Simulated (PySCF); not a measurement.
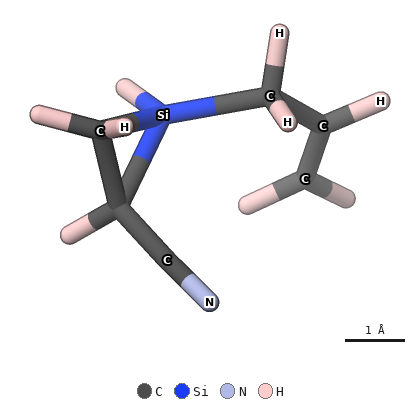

The starting structure (stick view, seen at a tilt).

C₆H₉NSi: geometry relaxation

System: C₆H₉NSi, SMILES C=CC[Si@@H]1C[C@@H]1C#N.
Method: PBE0-D3(BJ)/def2-SVP geometry optimisation from the GFN2-xTB point and Hessian, gas phase (PySCF 2.14.0).

The program's output:
```
step      E/eV     max force
  0    -15713.73076   1.6740
  1    -15713.82070   0.7069
  2    -15713.83412   0.2686
  3    -15713.83602   0.2070
  4    -15713.83816   0.0698
  5    -15713.83813   0.0641
  6    -15713.83833   0.0267
  7    -15713.83836   0.0134
```

Trajectory as extended XYZ (Å, eV, eV/Å), 6 of the 8 frames kept, from step=0 to step=7:
```
17
Properties=species:S:1:pos:R:3:forces:R:3 step=0 energy=-15713.73076
C     2.5075   -0.0092    0.3369    0.2900  -0.1170  -0.2140
C     1.7717    0.5017    1.3040   -0.5810   0.2380   0.1790
C     0.3066    0.7978    1.2248    0.2400  -0.0630  -0.5470
Si   -0.4107    0.8964   -0.5236   -0.8940  -0.8160   0.5340
C    -2.1935    0.3599   -0.7840    0.7680   0.1030  -0.0400
C    -1.1727   -0.6866   -1.2898    0.0110   1.0220   0.1220
C    -1.0944   -1.8960   -0.5761    0.1120   0.4650  -0.3150
N    -1.0114   -2.8608    0.0414    0.0790  -1.4080   0.9020
H     2.0919   -0.2492   -0.6295   -0.2540  -0.1560  -0.5810
H     3.5535   -0.2246    0.4716    0.5930  -0.1160   0.1020
H     2.2243    0.7156    2.2648    0.2810   0.0740   0.4120
H    -0.2263    0.0193    1.7800   -0.3650  -0.2010   0.0870
H     0.1092    1.7337    1.7535   -0.2400   0.3280   0.1060
H     0.1602    1.8319   -1.4805    0.2510   0.3650  -0.3260
H    -2.8037    0.8013   -1.5591   -0.2170   0.2990  -0.3930
H    -2.7955    0.0353    0.0546   -0.1830  -0.0790   0.4640
H    -1.1320   -0.8292   -2.3630    0.1080   0.0610  -0.4900
17
Properties=species:S:1:pos:R:3:forces:R:3 step=1 energy=-15713.82070
C     2.4944   -0.0374    0.3192    0.0990  -0.0770  -0.1560
C     1.7711    0.5169    1.2849   -0.1540   0.1030   0.1260
C     0.2973    0.7861    1.2329   -0.0200   0.0050  -0.1740
Si   -0.4408    0.9059   -0.4943   -0.3450  -0.3660   0.1900
C    -2.2012    0.3667   -0.7980    0.3080   0.0540   0.0570
C    -1.1578   -0.6747   -1.2743    0.0310   0.4100  -0.0320
C    -1.0692   -1.8974   -0.5552    0.0270   0.2370  -0.1410
N    -0.9882   -2.8677    0.0673    0.0430  -0.5920   0.3840
H     2.0537   -0.3416   -0.6325   -0.0680  -0.0460  -0.1340
H     3.5566   -0.2296    0.4448    0.2110  -0.0350   0.0320
H     2.2628    0.7872    2.2247    0.0640   0.0150   0.0640
H    -0.2375   -0.0137    1.7713   -0.1330  -0.0600   0.0130
H     0.0696    1.7126    1.7816   -0.0890   0.0950   0.0150
H     0.1651    1.8646   -1.4342    0.0820   0.1210  -0.1280
H    -2.7910    0.8178   -1.5959   -0.0490   0.1190  -0.1350
H    -2.8241    0.0494    0.0395   -0.0560  -0.0260   0.1620
H    -1.0760   -0.8079   -2.3557    0.0480   0.0410  -0.1440
17
Properties=species:S:1:pos:R:3:forces:R:3 step=3 energy=-15713.83602
C     2.4778   -0.0647    0.3115    0.0340   0.0670   0.1280
C     1.7528    0.5075    1.2743   -0.0320  -0.0530  -0.0960
C     0.2781    0.7899    1.2255    0.0310  -0.0520  -0.0260
Si   -0.4495    0.9067   -0.4909    0.0620   0.0980  -0.0240
C    -2.1935    0.3702   -0.7819   -0.0870  -0.0010  -0.0400
C    -1.1432   -0.6642   -1.2703    0.0100  -0.1180   0.0130
C    -1.0261   -1.8973   -0.5472   -0.0030  -0.0800   0.0520
N    -0.9232   -2.8683    0.0843   -0.0160   0.1720  -0.1140
H     2.0358   -0.3780   -0.6359   -0.0690  -0.0610  -0.1550
H     3.5460   -0.2568    0.4408   -0.0230   0.0030   0.0140
H     2.2542    0.7835    2.2040    0.0810   0.0520   0.1580
H    -0.2841   -0.0013    1.7566    0.0160  -0.0020   0.0020
H     0.0453    1.7234    1.7636    0.0030   0.0360   0.0240
H     0.1564    1.8782   -1.4378   -0.0160  -0.0260   0.0290
H    -2.7822    0.8357   -1.5804    0.0050  -0.0320   0.0330
H    -2.8097    0.0522    0.0673    0.0200   0.0070  -0.0340
H    -1.0502   -0.7794   -2.3575   -0.0170  -0.0110   0.0360
17
Properties=species:S:1:pos:R:3:forces:R:3 step=4 energy=-15713.83816
C     2.4608   -0.0869    0.3123   -0.0450   0.0270   0.0460
C     1.7523    0.5089    1.2738    0.0360  -0.0180  -0.0530
C     0.2800    0.8036    1.2308   -0.0040  -0.0250  -0.0300
Si   -0.4575    0.9233   -0.4842    0.0030  -0.0170  -0.0110
C    -2.1964    0.3628   -0.7861    0.0230  -0.0110   0.0040
C    -1.1309   -0.6576   -1.2721   -0.0040   0.0030   0.0120
C    -1.0056   -1.8901   -0.5539    0.0000  -0.0050   0.0090
N    -0.8956   -2.8623    0.0717   -0.0010   0.0230  -0.0170
H     2.0046   -0.4164   -0.6278   -0.0180  -0.0040  -0.0130
H     3.5265   -0.2903    0.4352    0.0240   0.0000   0.0140
H     2.2657    0.8001    2.1978    0.0150   0.0000   0.0130
H    -0.2830    0.0182    1.7678   -0.0090  -0.0110   0.0100
H     0.0593    1.7407    1.7682   -0.0070   0.0300   0.0190
H     0.1405    1.9026   -1.4245   -0.0010  -0.0010  -0.0020
H    -2.7905    0.8187   -1.5839   -0.0090   0.0060  -0.0090
H    -2.8098    0.0340    0.0595   -0.0010  -0.0020   0.0010
H    -1.0359   -0.7722   -2.3584   -0.0040   0.0050   0.0070
17
Properties=species:S:1:pos:R:3:forces:R:3 step=6 energy=-15713.83833
C     2.4646   -0.0869    0.3179   -0.0180   0.0100   0.0100
C     1.7554    0.5161    1.2739    0.0200  -0.0130  -0.0120
C     0.2806    0.7997    1.2288   -0.0010   0.0000   0.0010
Si   -0.4543    0.9185   -0.4873    0.0030   0.0050   0.0000
C    -2.1961    0.3653   -0.7834   -0.0040   0.0010  -0.0010
C    -1.1365   -0.6576   -1.2746    0.0020  -0.0060   0.0030
C    -1.0113   -1.8916   -0.5597    0.0000  -0.0040   0.0020
N    -0.8996   -2.8654    0.0628   -0.0010   0.0070  -0.0050
H     2.0072   -0.4290   -0.6185    0.0050   0.0050   0.0200
H     3.5322   -0.2827    0.4426    0.0000  -0.0010  -0.0010
H     2.2693    0.8195    2.1948   -0.0050  -0.0060  -0.0180
H    -0.2782    0.0088    1.7632   -0.0010  -0.0020   0.0020
H     0.0513    1.7348    1.7682   -0.0010   0.0000  -0.0020
H     0.1460    1.8961   -1.4281   -0.0020   0.0000   0.0000
H    -2.7932    0.8238   -1.5781   -0.0010  -0.0010   0.0000
H    -2.8067    0.0372    0.0646    0.0010   0.0010   0.0000
H    -1.0462   -0.7694   -2.3614    0.0010   0.0000   0.0010
17
Properties=species:S:1:pos:R:3:forces:R:3 step=7 energy=-15713.83836
C     2.4631   -0.0885    0.3170   -0.0100   0.0040   0.0070
C     1.7548    0.5148    1.2731    0.0100  -0.0040  -0.0080
C     0.2801    0.8002    1.2291   -0.0010  -0.0020   0.0000
Si   -0.4554    0.9209   -0.4866    0.0030  -0.0030  -0.0020
C    -2.1961    0.3649   -0.7841    0.0010  -0.0020   0.0000
C    -1.1344   -0.6569   -1.2736   -0.0010  -0.0020  -0.0020
C    -1.0088   -1.8906   -0.5582    0.0000  -0.0010   0.0020
N    -0.8972   -2.8641    0.0649    0.0000   0.0070  -0.0050
H     2.0049   -0.4303   -0.6187    0.0010   0.0020   0.0080
H     3.5306   -0.2854    0.4410   -0.0010   0.0010   0.0010
H     2.2696    0.8178    2.1933   -0.0020  -0.0020  -0.0070
H    -0.2793    0.0096    1.7634    0.0010   0.0010  -0.0010
H     0.0520    1.7353    1.7690    0.0010   0.0010   0.0020
H     0.1434    1.8997   -1.4271   -0.0010  -0.0010   0.0010
H    -2.7931    0.8220   -1.5798    0.0000   0.0000   0.0010
H    -2.8070    0.0367    0.0637    0.0000   0.0000  -0.0010
H    -1.0424   -0.7691   -2.3604   -0.0010   0.0010   0.0040
```

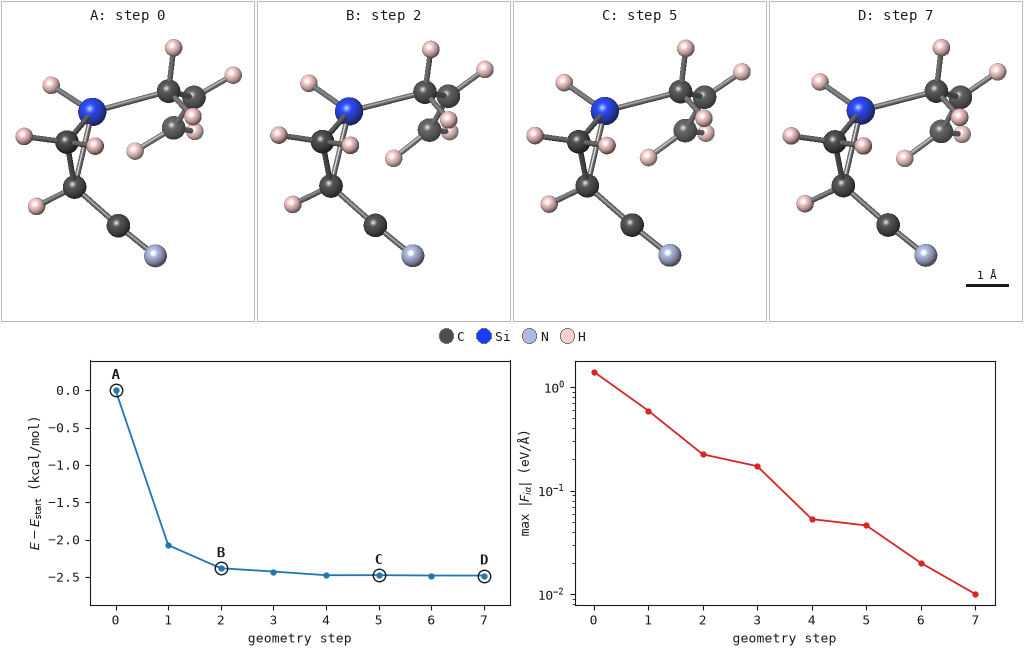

Frames of the relaxation (ball-and-stick view, seen at a tilt) above the curves, on which the letters mark them (steps are counted from 0).

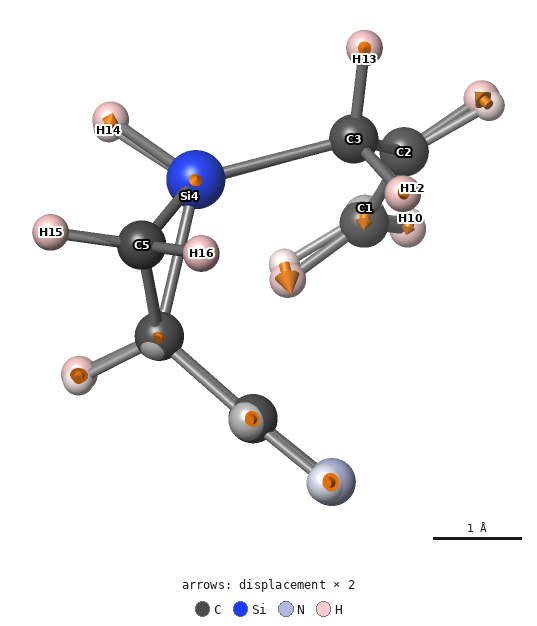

Start (faint) and end (solid) with the displacements as orange arrows, magnified 2 times (ball-and-stick view, seen at a tilt). The two geometries are laid on each other by the best rigid fit. H9 moves most after the best rigid fit: 0.20 Å. Largest moves by element: H 0.20 Å, N 0.12 Å, C 0.09 Å, Si 0.06 Å. Distances before and after: Si4–H14 1.455 → 1.484 Å, Si4–C5 1.880 → 1.851 Å, Si4–C6 1.917 → 1.889 Å, C6–C7 1.406 → 1.432 Å. Among the angles that change: C2–C3–H12 108.0° → 110.3°. The energy falls by 2.48 kcal/mol in 7 geometry steps. The largest force component goes from 1.4 to 0.01 eV/Å. (Atoms are counted from 1 in the order of the input.)

This output came from the following input.

Input:
```
{"job": {"xc": "PBE0", "basis": "def2-SVP", "kind": "refine"}, "charge": 0, "multiplicity": 1}
C      2.507493    -0.009212     0.336862
C      1.771698     0.501705     1.303969
C      0.306629     0.797823     1.224800
Si    -0.410729     0.896426    -0.523599
C     -2.193526     0.359932    -0.784045
C     -1.172653    -0.686617    -1.289823
C     -1.094415    -1.895965    -0.576058
N     -1.011411    -2.860764     0.041398
H      2.091878    -0.249200    -0.629500
H      3.553465    -0.224594     0.471635
H      2.224278     0.715550     2.264817
H     -0.226311     0.019267     1.780025
H      0.109246     1.733656     1.753482
H      0.160211     1.831872    -1.480492
H     -2.803722     0.801265    -1.559132
H     -2.795494     0.035296     0.054646
H     -1.131998    -0.829192    -2.363014
```

The first line tells a small driver script what to run in PySCF; the rest is the geometry in Å.

Launched with:
```bash
OMP_NUM_THREADS=1 python <driver script> task.json out
```

Results in brief:

- outcome: converged
- total energy: −577.472913 hartree
- hardware: 1 CPU thread, shared host
- wall time: 2.6 min
- peak memory: 0.65 GiB

Hardware used: one thread of Arm Neoverse V1. The machine was shared with other jobs.
